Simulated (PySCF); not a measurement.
# O-, O, O+: electron affinity and excitation energies in aug-cc-pCVTZ-DK, part 2 of 4

Each state of oxygen is computed at each level; their differences give the electron affinity and excitation energy. How far do the methods differ?

PySCF 2.14.0; aug-cc-pCVTZ-DK, the spin-free X2C one-electron Hamiltonian (Gaussian nucleus). The scripts are equivalent inputs of a driver's runs. Earlier steps stand in the parts before.

## 4. O [He] 2s1 2p5: the ladder of methods

Level: UHF.

Input file input.py:

```python
from pyscf import gto, scf, dft, mp, cc
import basis_set_exchange as bse
mol = gto.M(atom="O 0 0 0", charge=0, spin=2, symmetry="D2h",
            basis=gto.basis.parse(bse.get_basis("aug-cc-pCVTZ-DK", elements=["O"], fmt="nwchem")),
            nucmod="G")
mf = scf.UHF(mol).sfx2c1e()
mf.irrep_nelec = {'Ag': (2, 1), 'B1u': (1, 1), 'B2u': (1, 1), 'B3u': (1, 0)}
mf.kernel()
```

The program printed:

```text
damping factor = 0
level_shift factor = 0
DIIS = <class 'pyscf.scf.diis.CDIIS'>
diis_start_cycle = 1
diis_space = 10
diis_damp = 0
SCF conv_tol = 1e-09
SCF conv_tol_grad = None
number electrons alpha = 5  beta = 3
cycle= 1 E= -74.2432710044375  delta_E= -0.0022  |g|= 0.016  |ddm|= 0.0267
cycle= 2 E= -74.2433510000047  delta_E= -8e-05  |g|= 0.00346  |ddm|= 0.0058
cycle= 3 E= -74.2433559629816  delta_E= -4.96e-06  |g|= 0.000387  |ddm|= 0.00233
cycle= 4 E= -74.2433561396176  delta_E= -1.77e-07  |g|= 0.000225  |ddm|= 0.000803
cycle= 5 E= -74.2433561931151  delta_E= -5.35e-08  |g|= 0.000107  |ddm|= 0.000519
cycle= 6 E= -74.243356212632  delta_E= -1.95e-08  |g|= 5.04e-06  |ddm|= 0.000544
cycle= 7 E= -74.2433562126517  delta_E= -1.97e-11  |g|= 8.64e-07  |ddm|= 1.17e-05
converged SCF energy = -74.2433562126517  <S^2> = 2.0416676  2S+1 = 3.027651
```

It used 1.6 s of CPU time after the integrals (shared host).

The occupied shells:

| shell | electrons | mean orbital energy (eV) | spread (eV) | rms radius (bohr) |
| --- | --- | --- | --- | --- |
| 1s α | 1 | -566.08 | 0 | 0.231 |
| 1s β | 1 | -562.37 | 0 | 0.231 |
| 2s α | 1 | -40.256 | 0 | 1.21 |
| 2p α | 3 | -19.850 | 2.430 | 1.45 |
| 2p β | 2 | -12.143 | 0 | 1.45 |

⟨S²⟩ = 2.042, ⟨L²⟩ = 2.01.

Spin-orbit constants on these orbitals (cm⁻¹; bare nucleus, screened nucleus, mean field): 2p 247.6, 185.7, 159.3. To first order in LS coupling the lowest level has J = 2 and lies 0.00988 eV below the centre of the term.

Level: LDA.

Changes to input.py:

```diff
@@ -5,3 +5,3 @@
             nucmod="G")
-mf = scf.UHF(mol).sfx2c1e()
+mf = dft.UKS(mol, xc="LDA,VWN").sfx2c1e()
 mf.irrep_nelec = {'Ag': (2, 1), 'B1u': (1, 1), 'B2u': (1, 1), 'B3u': (1, 0)}
```

The program printed:

```text
damping factor = 0
level_shift factor = 0
DIIS = <class 'pyscf.scf.diis.CDIIS'>
diis_start_cycle = 1
diis_space = 10
diis_damp = 0
SCF conv_tol = 1e-09
SCF conv_tol_grad = None
number electrons alpha = 5  beta = 3
XC functionals = LDA,VWN
    P. A. M. Dirac.,  Math. Proc. Cambridge Philos. Soc. 26, 376 (1930)
    F. Bloch.,  Z. Phys. 57, 545 (1929)
    S. H. Vosko, L. Wilk, and M. Nusair.,  Can. J. Phys. 58, 1200 (1980)
cycle= 1 E= -74.049273509237  delta_E= -0.0138  |g|= 0.0264  |ddm|= 0.288
cycle= 2 E= -74.0494489443695  delta_E= -0.000175  |g|= 0.00997  |ddm|= 0.0495
cycle= 3 E= -74.0494604833782  delta_E= -1.15e-05  |g|= 0.00883  |ddm|= 0.0249
cycle= 4 E= -74.0494870391577  delta_E= -2.66e-05  |g|= 0.000376  |ddm|= 0.012
cycle= 5 E= -74.0494871487973  delta_E= -1.1e-07  |g|= 3.03e-05  |ddm|= 0.0012
cycle= 6 E= -74.0494871491511  delta_E= -3.54e-10  |g|= 2.46e-06  |ddm|= 4.32e-05
converged SCF energy = -74.0494871491511  <S^2> = 2.009421  2S+1 = 3.0062741
```

CPU time 0.37 s on a shared host, the integrals not counted.

Level: PBE.

Changes to input.py:

```diff
@@ -5,3 +5,3 @@
             nucmod="G")
-mf = dft.UKS(mol, xc="LDA,VWN").sfx2c1e()
+mf = dft.UKS(mol, xc="PBE").sfx2c1e()
 mf.irrep_nelec = {'Ag': (2, 1), 'B1u': (1, 1), 'B2u': (1, 1), 'B3u': (1, 0)}
```

The program printed:

```text
damping factor = 0
level_shift factor = 0
DIIS = <class 'pyscf.scf.diis.CDIIS'>
diis_start_cycle = 1
diis_space = 10
diis_damp = 0
SCF conv_tol = 1e-09
SCF conv_tol_grad = None
number electrons alpha = 5  beta = 3
XC functionals = PBE
    J. P. Perdew, K. Burke, and M. Ernzerhof.,  Phys. Rev. Lett. 77, 3865 (1996)
    J. P. Perdew, K. Burke, and M. Ernzerhof.,  Phys. Rev. Lett. 78, 1396 (1997)
    J. P. Perdew, K. Burke, and M. Ernzerhof.,  Phys. Rev. Lett. 77, 3865 (1996)
    J. P. Perdew, K. Burke, and M. Ernzerhof.,  Phys. Rev. Lett. 78, 1396 (1997)
cycle= 1 E= -74.5272789388152  delta_E= -0.0107  |g|= 0.0308  |ddm|= 0.248
cycle= 2 E= -74.5273734165262  delta_E= -9.45e-05  |g|= 0.0275  |ddm|= 0.081
cycle= 3 E= -74.5276227965605  delta_E= -0.000249  |g|= 0.00669  |ddm|= 0.0438
cycle= 4 E= -74.5276400242438  delta_E= -1.72e-05  |g|= 0.000777  |ddm|= 0.0114
cycle= 5 E= -74.5276402938465  delta_E= -2.7e-07  |g|= 3.67e-05  |ddm|= 0.00124
cycle= 6 E= -74.5276402943243  delta_E= -4.78e-10  |g|= 1.3e-06  |ddm|= 5.3e-05
converged SCF energy = -74.5276402943243  <S^2> = 2.0084217  2S+1 = 3.0056092
```

CPU time 0.54 s on a shared host, the integrals not counted.

Level: PBE0.

Changes to input.py:

```diff
@@ -5,3 +5,3 @@
             nucmod="G")
-mf = dft.UKS(mol, xc="PBE").sfx2c1e()
+mf = dft.UKS(mol, xc="PBE0").sfx2c1e()
 mf.irrep_nelec = {'Ag': (2, 1), 'B1u': (1, 1), 'B2u': (1, 1), 'B3u': (1, 0)}
```

The program printed:

```text
damping factor = 0
level_shift factor = 0
DIIS = <class 'pyscf.scf.diis.CDIIS'>
diis_start_cycle = 1
diis_space = 10
diis_damp = 0
SCF conv_tol = 1e-09
SCF conv_tol_grad = None
number electrons alpha = 5  beta = 3
XC functionals = PBE0
    C. Adamo and V. Barone.,  J. Chem. Phys. 110, 6158 (1999)
    M. Ernzerhof and G. E. Scuseria.,  J. Chem. Phys. 110, 5029 (1999)
cycle= 1 E= -74.5108908422532  delta_E= -0.00682  |g|= 0.0295  |ddm|= 0.169
cycle= 2 E= -74.5112292523786  delta_E= -0.000338  |g|= 0.0193  |ddm|= 0.0697
cycle= 3 E= -74.5113686304532  delta_E= -0.000139  |g|= 0.00593  |ddm|= 0.0316
cycle= 4 E= -74.5113892538386  delta_E= -2.06e-05  |g|= 0.000408  |ddm|= 0.0145
cycle= 5 E= -74.511389389075  delta_E= -1.35e-07  |g|= 4.62e-05  |ddm|= 0.00133
cycle= 6 E= -74.5113893898413  delta_E= -7.66e-10  |g|= 2.21e-06  |ddm|= 6.89e-05
converged SCF energy = -74.5113893898413  <S^2> = 2.0120172  2S+1 = 3.0080008
```

CPU time 0.63 s on a shared host, the integrals not counted.

Level: r2SCAN.

Changes to input.py:

```diff
@@ -5,3 +5,3 @@
             nucmod="G")
-mf = dft.UKS(mol, xc="PBE0").sfx2c1e()
+mf = dft.UKS(mol, xc="R2SCAN").sfx2c1e()
 mf.irrep_nelec = {'Ag': (2, 1), 'B1u': (1, 1), 'B2u': (1, 1), 'B3u': (1, 0)}
```

The program printed:

```text
damping factor = 0
level_shift factor = 0
DIIS = <class 'pyscf.scf.diis.CDIIS'>
diis_start_cycle = 1
diis_space = 10
diis_damp = 0
SCF conv_tol = 1e-09
SCF conv_tol_grad = None
number electrons alpha = 5  beta = 3
XC functionals = R2SCAN
    J. W. Furness, A. D. Kaplan, J. Ning, J. P. Perdew, and J. Sun.,  J. Phys. Chem. Lett. 11, 8208-8215 (2020)
    J. W. Furness, A. D. Kaplan, J. Ning, J. P. Perdew, and J. Sun.,  J. Phys. Chem. Lett. 11, 9248-9248 (2020)
    J. W. Furness, A. D. Kaplan, J. Ning, J. P. Perdew, and J. Sun.,  J. Phys. Chem. Lett. 11, 8208-8215 (2020)
    J. W. Furness, A. D. Kaplan, J. Ning, J. P. Perdew, and J. Sun.,  J. Phys. Chem. Lett. 11, 9248-9248 (2020)
cycle= 1 E= -74.5516494627428  delta_E= -0.00665  |g|= 0.0311  |ddm|= 0.176
cycle= 2 E= -74.5518609273438  delta_E= -0.000211  |g|= 0.0248  |ddm|= 0.0754
cycle= 3 E= -74.5520735112225  delta_E= -0.000213  |g|= 0.00558  |ddm|= 0.0383
cycle= 4 E= -74.5520908854838  delta_E= -1.74e-05  |g|= 0.000522  |ddm|= 0.0126
cycle= 5 E= -74.5520911579389  delta_E= -2.72e-07  |g|= 7.45e-05  |ddm|= 0.00189
cycle= 6 E= -74.5520911599273  delta_E= -1.99e-09  |g|= 2.32e-06  |ddm|= 0.000123
cycle= 7 E= -74.5520911599317  delta_E= -4.41e-12  |g|= 2.14e-07  |ddm|= 5.59e-06
converged SCF energy = -74.5520911599317  <S^2> = 2.0150921  2S+1 = 3.0100446
```

It used 1.4 s of CPU time after the integrals (shared host).

Level: revPBE.

Changes to input.py:

```diff
@@ -5,3 +5,3 @@
             nucmod="G")
-mf = dft.UKS(mol, xc="R2SCAN").sfx2c1e()
+mf = dft.UKS(mol, xc="PBE_R,PBE").sfx2c1e()
 mf.irrep_nelec = {'Ag': (2, 1), 'B1u': (1, 1), 'B2u': (1, 1), 'B3u': (1, 0)}
```

The program printed:

```text
damping factor = 0
level_shift factor = 0
DIIS = <class 'pyscf.scf.diis.CDIIS'>
diis_start_cycle = 1
diis_space = 10
diis_damp = 0
SCF conv_tol = 1e-09
SCF conv_tol_grad = None
number electrons alpha = 5  beta = 3
XC functionals = PBE_R,PBE
    Y. Zhang and W. Yang.,  Phys. Rev. Lett. 80, 890 (1998)
    J. P. Perdew, K. Burke, and M. Ernzerhof.,  Phys. Rev. Lett. 77, 3865 (1996)
    J. P. Perdew, K. Burke, and M. Ernzerhof.,  Phys. Rev. Lett. 78, 1396 (1997)
cycle= 1 E= -74.5873376239739  delta_E= -0.00987  |g|= 0.0296  |ddm|= 0.223
cycle= 2 E= -74.5874601770005  delta_E= -0.000123  |g|= 0.0246  |ddm|= 0.0757
cycle= 3 E= -74.587658768561  delta_E= -0.000199  |g|= 0.00694  |ddm|= 0.0403
cycle= 4 E= -74.5876773256352  delta_E= -1.86e-05  |g|= 0.000833  |ddm|= 0.0119
cycle= 5 E= -74.5876776406688  delta_E= -3.15e-07  |g|= 3.32e-05  |ddm|= 0.00135
cycle= 6 E= -74.587677641053  delta_E= -3.84e-10  |g|= 2.12e-06  |ddm|= 4.9e-05
converged SCF energy = -74.587677641053  <S^2> = 2.0089474  2S+1 = 3.005959
```

It used 0.67 s of CPU time after the integrals (shared host).

Level: BP86.

Changes to input.py:

```diff
@@ -5,3 +5,3 @@
             nucmod="G")
-mf = dft.UKS(mol, xc="PBE_R,PBE").sfx2c1e()
+mf = dft.UKS(mol, xc="B88,P86").sfx2c1e()
 mf.irrep_nelec = {'Ag': (2, 1), 'B1u': (1, 1), 'B2u': (1, 1), 'B3u': (1, 0)}
```

The program printed:

```text
damping factor = 0
level_shift factor = 0
DIIS = <class 'pyscf.scf.diis.CDIIS'>
diis_start_cycle = 1
diis_space = 10
diis_damp = 0
SCF conv_tol = 1e-09
SCF conv_tol_grad = None
number electrons alpha = 5  beta = 3
XC functionals = B88,P86
    A. D. Becke.,  Phys. Rev. A 38, 3098 (1988)
    J. P. Perdew.,  Phys. Rev. B 33, 8822 (1986)
cycle= 1 E= -74.6036911435985  delta_E= -0.0106  |g|= 0.0335  |ddm|= 0.259
cycle= 2 E= -74.6037782061919  delta_E= -8.71e-05  |g|= 0.0309  |ddm|= 0.088
cycle= 3 E= -74.6040920404771  delta_E= -0.000314  |g|= 0.00641  |ddm|= 0.048
cycle= 4 E= -74.6041081200487  delta_E= -1.61e-05  |g|= 0.000727  |ddm|= 0.0113
cycle= 5 E= -74.6041083600907  delta_E= -2.4e-07  |g|= 2.46e-05  |ddm|= 0.00123
cycle= 6 E= -74.6041083602873  delta_E= -1.97e-10  |g|= 1.8e-06  |ddm|= 3.81e-05
converged SCF energy = -74.6041083602873  <S^2> = 2.0080809  2S+1 = 3.0053825
```

CPU time 0.57 s on a shared host, the integrals not counted.

Level: r2SCANh.

Changes to input.py:

```diff
@@ -5,3 +5,3 @@
             nucmod="G")
-mf = dft.UKS(mol, xc="B88,P86").sfx2c1e()
+mf = dft.UKS(mol, xc="HYB_MGGA_XC_R2SCANH").sfx2c1e()
 mf.irrep_nelec = {'Ag': (2, 1), 'B1u': (1, 1), 'B2u': (1, 1), 'B3u': (1, 0)}
```

The program printed:

```text
damping factor = 0
level_shift factor = 0
DIIS = <class 'pyscf.scf.diis.CDIIS'>
diis_start_cycle = 1
diis_space = 10
diis_damp = 0
SCF conv_tol = 1e-09
SCF conv_tol_grad = None
number electrons alpha = 5  beta = 3
XC functionals = HYB_MGGA_XC_R2SCANH
    M. Bursch, H. Neugebauer, S. Ehlert, and S. Grimme.,  J. Chem. Phys. 156, 134105 (2022)
cycle= 1 E= -74.5445705852857  delta_E= -0.00587  |g|= 0.0295  |ddm|= 0.158
cycle= 2 E= -74.5448280661325  delta_E= -0.000257  |g|= 0.0208  |ddm|= 0.0682
cycle= 3 E= -74.5449838635645  delta_E= -0.000156  |g|= 0.00547  |ddm|= 0.0328
cycle= 4 E= -74.5450029284033  delta_E= -1.91e-05  |g|= 0.000567  |ddm|= 0.0133
cycle= 5 E= -74.5450032975107  delta_E= -3.69e-07  |g|= 6.53e-05  |ddm|= 0.00227
cycle= 6 E= -74.5450032990079  delta_E= -1.5e-09  |g|= 3.51e-06  |ddm|= 0.000108
cycle= 7 E= -74.5450032990164  delta_E= -8.55e-12  |g|= 2.24e-07  |ddm|= 8.15e-06
converged SCF energy = -74.5450032990164  <S^2> = 2.016208  2S+1 = 3.010786
```

It used 1.1 s of CPU time after the integrals (shared host).

Level: PW91.

Changes to input.py:

```diff
@@ -5,3 +5,3 @@
             nucmod="G")
-mf = dft.UKS(mol, xc="HYB_MGGA_XC_R2SCANH").sfx2c1e()
+mf = dft.UKS(mol, xc="PW91,PW91").sfx2c1e()
 mf.irrep_nelec = {'Ag': (2, 1), 'B1u': (1, 1), 'B2u': (1, 1), 'B3u': (1, 0)}
```

The program printed:

```text
damping factor = 0
level_shift factor = 0
DIIS = <class 'pyscf.scf.diis.CDIIS'>
diis_start_cycle = 1
diis_space = 10
diis_damp = 0
SCF conv_tol = 1e-09
SCF conv_tol_grad = None
number electrons alpha = 5  beta = 3
XC functionals = PW91,PW91
    J. P. Perdew. In P. Ziesche and H. Eschrig, editors, Proceedings of the 75. WE-Heraeus-Seminar and 21st Annual International Symposium on Electronic Structure of Solids, 11. Berlin, 1991. Akademie Verlag.
    J. P. Perdew, J. A. Chevary, S. H. Vosko, K. A. Jackson, M. R. Pederson, D. J. Singh, and C. Fiolhais.,  Phys. Rev. B 46, 6671 (1992)
    J. P. Perdew, J. A. Chevary, S. H. Vosko, K. A. Jackson, M. R. Pederson, D. J. Singh, and C. Fiolhais.,  Phys. Rev. B 48, 4978 (1993)
    J. P. Perdew. In P. Ziesche and H. Eschrig, editors, Proceedings of the 75. WE-Heraeus-Seminar and 21st Annual International Symposium on Electronic Structure of Solids, 11. Berlin, 1991. Akademie Verlag.
    J. P. Perdew, J. A. Chevary, S. H. Vosko, K. A. Jackson, M. R. Pederson, D. J. Singh, and C. Fiolhais.,  Phys. Rev. B 46, 6671 (1992)
    J. P. Perdew, J. A. Chevary, S. H. Vosko, K. A. Jackson, M. R. Pederson, D. J. Singh, and C. Fiolhais.,  Phys. Rev. B 48, 4978 (1993)
cycle= 1 E= -74.5811192612058  delta_E= -0.011  |g|= 0.0399  |ddm|= 0.266
cycle= 2 E= -74.5810885475749  delta_E= 3.07e-05  |g|= 0.0402  |ddm|= 0.109
cycle= 3 E= -74.5816363305819  delta_E= -0.000548  |g|= 0.00665  |ddm|= 0.0603
cycle= 4 E= -74.5816536838027  delta_E= -1.74e-05  |g|= 0.000816  |ddm|= 0.0116
cycle= 5 E= -74.5816539887431  delta_E= -3.05e-07  |g|= 2.97e-05  |ddm|= 0.00133
cycle= 6 E= -74.5816539890397  delta_E= -2.97e-10  |g|= 1.8e-06  |ddm|= 4.74e-05
converged SCF energy = -74.5816539890397  <S^2> = 2.0084896  2S+1 = 3.0056544
```

CPU time 0.45 s on a shared host, the integrals not counted.

## 5. O [He] 2s1 2p5, continued

Level: MP2 (valence).

Changes to input.py since step 4:

```diff
@@ -5,4 +5,5 @@
             nucmod="G")
-mf = dft.UKS(mol, xc="PW91,PW91").sfx2c1e()
+mf = scf.UHF(mol).sfx2c1e()
 mf.irrep_nelec = {'Ag': (2, 1), 'B1u': (1, 1), 'B2u': (1, 1), 'B3u': (1, 0)}
 mf.kernel()
+mp.UMP2(mf, frozen=1).kernel()
```

No log was kept for this step.

CPU time 0.09 s on a shared host, the integrals not counted.

With 6 electrons correlated, the MP2 correlation energy is -0.18111 hartree (-0.04148 same spin, -0.13963 opposite spin); the SCS form gives -0.18138. Largest pairs of shells: 2p-2p -0.1547, 2s-2p -0.0264, 2s-2s 0.0000.

Level: MP2 (valence and next inner shell).

Changes to input.py:

```diff
@@ -8,2 +8,2 @@
 mf.kernel()
-mp.UMP2(mf, frozen=1).kernel()
+mp.UMP2(mf, frozen=0).kernel()
```

This step left no log, only its results.

CPU time 0.1 s on a shared host, the integrals not counted.

With 8 electrons correlated, the MP2 correlation energy is -0.23485 hartree (-0.04888 same spin, -0.18597 opposite spin); the SCS form gives -0.23946. Largest pairs of shells: 2p-2p -0.1547, 1s-1s -0.0362, 2s-2p -0.0264, 1s-2p -0.0151, 1s-2s -0.0025.

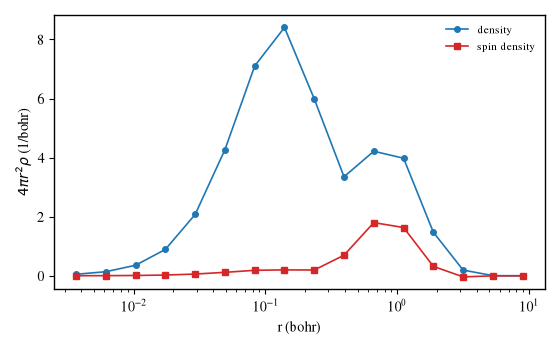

Radial density 4πr²ρ of O at UHF, at 16 stored radii joined by straight lines.

(Part 2 of 4 ends here.)
